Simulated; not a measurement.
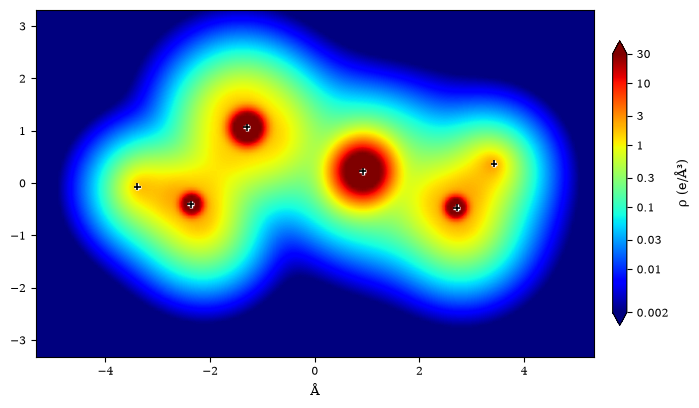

The electron density on a plane through atoms (crosses mark nuclei in the plane).

Level of theory: isolated molecule in a Gaussian basis; Kohn-Sham density functional theory, functional PBE0.

Candidates:
A. C₂H₇SZn (SMILES C[SH+][Zn][CH3]) (charge +1)
B. CH₂OTe (SMILES OC=[Te])
C. CHS₂Se (SMILES S=CS[Se-]) (charge −1)

> Which candidate gave the map?

Candidate A: C₂H₇SZn on the plane of atoms C1, S3 and Zn4, which holds C, S, Zn and H. C–S (1.82 Å): ρ is about 1.2 e/Å³ halfway. C–Zn (1.92 Å): ρ at the midpoint is about 0.79 e/Å³.

Time and hardware: 3 timed runs behind this (inputs of 5 to 11 atoms) needed 3 to 9 s of wall time each, on 2 threads of Intel Xeon at 2.7 GHz. The hosts were shared, so the times are rough. The program was a development build.
